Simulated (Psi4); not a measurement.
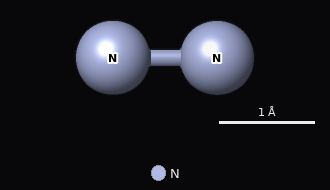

The structure as given in the input (ball-and-stick view, seen on its broad side). Bond lengths as drawn: N–N 1.10 Å.

Excited-state calculation of N₂

System: N₂.
Method: TDDFT (BLYP)/def2-TZVP, RKS (Psi4 1.11).

The geometry was optimised with BLYP/def2-TZVP.

## The input (n2.in)
```python
memory 1.6 GB

molecule {
  0 1
  N
  N 1 1.10294
  symmetry c1
}

set basis def2-TZVP
set save_jk true

from psi4.driver.procrouting.response.scf_response import tdscf_excitations
e, wfn = energy('blyp', return_wfn=True)
states = tdscf_excitations(wfn, states=4, tda=False)
print_variables()
```

Command:
```bash
psi4 n2.in n2.out -n 1
```

## The program's output
```
Psi4 1.11 release

   => Loading Basis Set <=

    Name: DEF2-TZVP
    Role: ORBITAL
    Keyword: BASIS

         ---------------------------------------------------------
                                   SCF
                              RKS Reference
                        1 Threads,   1525 MiB Core
         ---------------------------------------------------------

  ==> Geometry <==

    Molecular point group: c1
    Full point group: D_inf_h

    Geometry (in Angstrom), charge = 0, multiplicity = 1:

       Center              X                  Y                   Z               Mass
    ------------   -----------------  -----------------  -----------------  -----------------
         N            0.000000000000     0.000000000000    -0.551470000000    14.003074004430
         N            0.000000000000     0.000000000000     0.551470000000    14.003074004430

  Running in c1 symmetry.

  Rotational constants: A = ************  B =      1.97924  C =      1.97924 [cm^-1]
  Rotational constants: A = ************  B =  59336.24184  C =  59336.24184 [MHz]
  Nuclear repulsion =   23.509604622944131

  Charge       = 0
  Multiplicity = 1
  Electrons    = 14
  Nalpha       = 7
  Nbeta        = 7

  ==> Algorithm <==

  SCF Algorithm Type is DF.
  DIIS enabled.
  MOM disabled.
  Fractional occupation disabled.
  Guess Type is SAD.
  Energy threshold   = 1.00e-06
  Density threshold  = 1.00e-06
  Integral threshold = 1.00e-12

  ==> Primary Basis <==

  Basis Set: DEF2-TZVP
    Blend: DEF2-TZVP
    Number of shells: 22
    Number of basis functions: 62
    Number of Cartesian functions: 72
    Spherical Harmonics?: true
    Max angular momentum: 3

  ==> DFT Potential <==

   => LibXC <=

    Version 7.1.2

   => Composite Functional: BLYP <=

    BLYP GGA Exchange-Correlation Functional

    Deriv               =              1
    GGA                 =           TRUE
    Meta                =          FALSE

    Exchange Hybrid     =          FALSE
    MP2 Hybrid          =          FALSE

   => Exchange Functionals <=

    1.0000     XC_GGA_X_B88

   => Correlation Functionals <=

    1.0000     XC_GGA_C_LYP

   => LibXC Density Thresholds  <==

    XC_GGA_C_LYP:  1.00E-14
    XC_GGA_X_B88:  1.00E-15

   => Molecular Quadrature <=

    Radial Scheme          =       TREUTLER
    Pruning Scheme         =           NONE
    Nuclear Scheme         =       TREUTLER

    Blocking Scheme        =         OCTREE
    BS radius alpha        =              1
    Pruning alpha          =              1
    Radial Points          =             75
    Spherical Points       =            302
    Total Points           =          42988
    Total Blocks           =            388
    Max Points             =            256
    Max Functions          =             62
    Weights Tolerance      =       1.00E-15

   => Loading Basis Set <=

    Name: (DEF2-TZVP AUX)
    Role: JKFIT
    Keyword: DF_BASIS_SCF

  ==> Integral Setup <==

  DFHelper Memory: AOs need 0.005 GiB; user supplied 1.045 GiB.
  SCF_SUBTYPE=INCORE selected. In-core MEM_DF algorithm will be used.
  Using in-core AOs.

  ==> MemDFJK: Density-Fitted J/K Matrices <==

    J tasked:                   Yes
    K tasked:                    No
    wK tasked:                   No
    Memory [MiB]:              1070
    Algorithm:                 Core
    Schwarz Cutoff:           1E-12
    Mask sparsity (%):       0.0520
    Fitting Condition:        1E-10

   => Auxiliary Basis Set <=

  Basis Set: (DEF2-TZVP AUX)
    Blend: DEF2-UNIVERSAL-JKFIT
    Number of shells: 50
    Number of basis functions: 154
    Number of Cartesian functions: 186
    Spherical Harmonics?: true
    Max angular momentum: 4

  Cached 100.0% of DFT collocation blocks in 0.072 [GiB].

  Minimum eigenvalue in the overlap matrix is 2.2093075915E-04.
  Reciprocal condition number of the overlap matrix is 4.6240055242E-05.
    Using symmetric orthogonalization.

  ==> Pre-Iterations <==

  SCF Guess: Superposition of Atomic Densities via on-the-fly atomic UHF (no occupation information).

   -------------------------
    Irrep   Nso     Nmo
   -------------------------
     A         62      62
   -------------------------
    Total      62      62
   -------------------------

  ==> Iterations <==

                           Total Energy        Delta E     RMS |[F,P]|

   @DF-RKS iter SAD:  -109.11897979380620   -1.09119e+02   0.00000e+00
   @DF-RKS iter   1:  -109.47180981699080   -3.52830e-01   7.53086e-03 DIIS/ADIIS
   @DF-RKS iter   2:  -109.47122505680595    5.84760e-04   7.31229e-03 DIIS/ADIIS
   @DF-RKS iter   3:  -109.56109590052182   -8.98708e-02   2.36814e-04 DIIS/ADIIS
   @DF-RKS iter   4:  -109.56121651711216   -1.20617e-04   2.13694e-05 DIIS
   @DF-RKS iter   5:  -109.56121726018499   -7.43073e-07   4.18589e-06 DIIS
   @DF-RKS iter   6:  -109.56121728671481   -2.65298e-08   1.83097e-07 DIIS
  Energy and wave function converged.

  ==> Post-Iterations <==

   Electrons on quadrature grid:
      Ntotal   =   13.9999998724 ; deviation = -1.276e-07

    Orbital Energies [Eh]
    ---------------------

    Doubly Occupied:

       1A    -14.105469     2A    -14.104278     3A     -1.027810
       4A     -0.490433     5A     -0.419184     6A     -0.419184
       7A     -0.374454

    Virtual:

       8A     -0.069213     9A     -0.069213    10A      0.201853
      11A      0.228767    12A      0.258361    13A      0.258361
      14A      0.296368    15A      0.389086    16A      0.389086
      17A      0.451800    18A      0.708229    19A      0.793649
      20A      0.793649    21A      1.038401    22A      1.038401
      23A      1.214102    24A      1.214102    25A      1.272772
      26A      1.603149    27A      1.603149    28A      1.649270
      29A      1.779865    30A      1.857771    31A      1.857771
      32A      1.967686    33A      2.162086    34A      2.162086
      35A      2.451224    36A      2.793288    37A      3.380108
      38A      3.380108    39A      3.505853    40A      3.505853
      41A      3.524411    42A      3.524411    43A      3.991929
      44A      3.991929    45A      4.022258    46A      4.253950
      47A      4.253954    48A      4.386316    49A      4.386320
      50A      4.428778    51A      4.428778    52A      4.813782
      53A      4.813782    54A      4.846766    55A      4.889877
      56A      4.889877    57A      6.018564    58A      6.122595
      59A      6.122595    60A      6.424532    61A     30.850724
      62A     31.614108

    Final Occupation by Irrep:
              A
    DOCC [     7 ]
    NA   [     7 ]
    NB   [     7 ]

  @DF-RKS Final Energy:  -109.56121728671481

   => Energetics <=

    Nuclear Repulsion Energy =             23.5096046229441313
    One-Electron Energy =                -194.3979731653004990
    Two-Electron Energy =                  75.0200682836536714
    DFT Exchange-Correlation Energy =     -13.6929170280121024
    Empirical Dispersion Energy =           0.0000000000000000
    VV10 Nonlocal Energy =                  0.0000000000000000
    Total Energy =                       -109.5612172867148075

Computation Completed

Properties will be evaluated at   0.000000,   0.000000,   0.000000 [a0]

Properties computed using the SCF density matrix

 Multipole Moments:

 ------------------------------------------------------------------------------------
     Multipole            Electronic (a.u.)      Nuclear  (a.u.)        Total (a.u.)
 ------------------------------------------------------------------------------------

 L = 1.  Multiply by 2.5417464519 to convert [e a0] to [Debye]
 Dipole X            :         -0.0000000            0.0000000           -0.0000000
 Dipole Y            :          0.0000000            0.0000000            0.0000000
 Dipole Z            :          0.0000000            0.0000000            0.0000000
 Magnitude           :                                                    0.0000000

 ------------------------------------------------------------------------------------

	total time  =          2 seconds =       0.03 minutes

******************************************************************************************
**********                               WARNING                                **********
**********       The names of excited state variables changed between 1.5       **********
**********     and 1.6. For a quick solution, remove the symmetry specifier     **********
**********   from the variable name. For full details, see 'Notes on Psivars'   **********
**********                        in the documentation.                         **********
******************************************************************************************

         ---------------------------------------------------------
                         TDSCF excitation energies
         ---------------------------------------------------------

  ==> Options <==

     Residual threshold  : 1.0000e-04
     Initial guess       : denominators
     Reference           : RHF
     Solver type         : RPA (Hamiltonian)

  ==> Requested Excitations <==

      4 singlet states with A symmetry

  ==> Seeking the lowest 4 singlet states with A symmetry

                        Generalized Hamiltonian Solver

  ==> Options <==

    Max number of iterations        = 60
    Eigenvector tolerance           = 1.0000e-04
    Max number of expansion vectors = 800

  => Iterations <=
                              Max[D[value]]     Max[|R|]   # vectors
  HamiltonianSolver iter   1:   3.61539e-01  1.82376e-01     16
  HamiltonianSolver iter   2:   7.03645e-03  3.75648e-02     19
  HamiltonianSolver iter   3:   1.14036e-04  8.89796e-03     25
  HamiltonianSolver iter   4:   5.19591e-06  2.31585e-03     31
  HamiltonianSolver iter   5:   3.76893e-07  3.60577e-04     37
  HamiltonianSolver iter   6:   8.43036e-09  7.91890e-05     41      Converged

******************************************************************************************
**********                               WARNING                                **********
**********  Length-gauge rotatory strengths are **NOT** gauge-origin invariant  **********
******************************************************************************************

                                    Excitation Energy         Total Energy        Oscillator Strength             Rotatory Strength
     #   Sym: GS->ES (Trans)        au              eV              au          au (length)    au (velocity)    au (length)    au (velocity)
    ---- -------------------- --------------- --------------- --------------- --------------- --------------- --------------- ---------------
     1        A->A (1 A)       0.33364         9.07892        -109.22757       0.0000          0.0000         -0.0000         -0.0000
     2        A->A (1 A)       0.33364         9.07892        -109.22757       0.0000          0.0000          0.0000          0.0000
     3        A->A (1 A)       0.34997         9.52321        -109.21125       0.0000          0.0000         -0.0000         -0.0000
     4        A->A (1 A)       0.36090         9.82057        -109.20032       0.0000          0.0000         -0.0000         -0.0000

Contributing excitations and de-excitations
Only contributions with abs(coeff) > 1.00e-01 will be printed:

Excited State    1 (1 A):   0.33364 au   136.56 nm f = 0.0000
  Sums of squares: Xssq =  1.003227e+00; Yssq =  3.227484e-03; Xssq - Yssq =  1.000000e+00
      7a  ->   8a    -0.999301 (99.860%)

Excited State    2 (1 A):   0.33364 au   136.56 nm f = 0.0000
  Sums of squares: Xssq =  1.003227e+00; Yssq =  3.227484e-03; Xssq - Yssq =  1.000000e+00
      7a  ->   9a    -0.999301 (99.860%)

Excited State    3 (1 A):   0.34997 au   130.19 nm f = 0.0000
  Sums of squares: Xssq =  1.000000e+00; Yssq =  3.362338e-28; Xssq - Yssq =  1.000000e+00
      5a  ->   8a    -0.697234 (48.613%)
      5a  ->   9a     0.117750 ( 1.387%)
      6a  ->   8a    -0.117750 ( 1.387%)
      6a  ->   9a    -0.697234 (48.613%)

Excited State    4 (1 A):   0.36090 au   126.25 nm f = 0.0000
  Sums of squares: Xssq =  1.000338e+00; Yssq =  3.375003e-04; Xssq - Yssq =  1.000000e+00
      5a  ->   9a    -0.704317 (49.606%)
      6a  ->   8a    -0.704317 (49.606%)

******************************************************************************************
**********                               WARNING                                **********
**********       The names of excited state variables changed between 1.5       **********
**********     and 1.6. For a quick solution, remove the symmetry specifier     **********
**********   from the variable name. For full details, see 'Notes on Psivars'   **********
**********                        in the documentation.                         **********
******************************************************************************************

  Variable Map:
  ----------------------------------------------------------------------------
  "CURRENT ENERGY"              =>    -109.561217286715
  "CURRENT REFERENCE ENERGY"    =>    -109.561217286715
  "DD SOLVATION ENERGY"         =>       0.000000000000
  "DFT FUNCTIONAL TOTAL ENERGY" =>    -109.561217286715
  "DFT TOTAL ENERGY"            =>    -109.561217286715
  "DFT VV10 ENERGY"             =>       0.000000000000
  "DFT XC ENERGY"               =>     -13.692917028012
  "GRID ELECTRONS ALPHA"        =>       6.999999936216
  "GRID ELECTRONS BETA"         =>       6.999999936216
  "GRID ELECTRONS TOTAL"        =>      13.999999872432
  "NUCLEAR REPULSION ENERGY"    =>      23.509604622944
  "ONE-ELECTRON ENERGY"         =>    -194.397973165300
  "PCM POLARIZATION ENERGY"     =>       0.000000000000
  "PE ENERGY"                   =>       0.000000000000
  "SCF ITERATION ENERGY"        =>    -109.561217286715
  "SCF ITERATIONS"              =>       6.000000000000
  "SCF TOTAL ENERGY"            =>    -109.561217286715
  "TWO-ELECTRON ENERGY"         =>      75.020068283654
  "XC GRID RADIAL POINTS"       =>      75.000000000000
  "XC GRID SPHERICAL POINTS"    =>     302.000000000000
  "XC GRID TOTAL POINTS"        =>   42988.000000000000

  Array Variable Map:
  ----------------------------------------------------------------------------
  "CURRENT DIPOLE"              =>      -0.000000000000 ... 0.000000006976 1 by 3
  "SCF DIPOLE"                  =>      -0.000000000000 ... 0.000000006976 1 by 3
  "SCF TOTAL ENERGIES"          =>    -109.118979793806 ... -109.561217286715 1 by 7

    Psi4 run time: 0:00:08.27
```

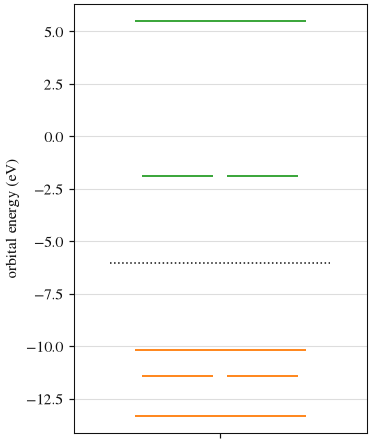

Orbital energies near the frontier; the dotted line parts filled from empty levels, and levels within 0.02 eV of each other stand side by side. Highest filled −10.19 eV, lowest empty −1.88 eV, 8.31 eV apart.

## Results in brief

| quantity | value |
| --- | --- |
| outcome | converged |
| total energy | −109.561217 hartree |
| basis functions | 62 |
| HOMO | −10.19 eV |
| LUMO | −1.88 eV |
| dipole moment | 0.00 D |
| lowest excitation | 9.08 eV |
| hardware | 1 thread of Intel Xeon @ 2.50GHz (Skylake/Cascade Lake), 12 GiB of memory available, shared host |
| wall time | 11 s |
| peak memory | 0.28 GiB |
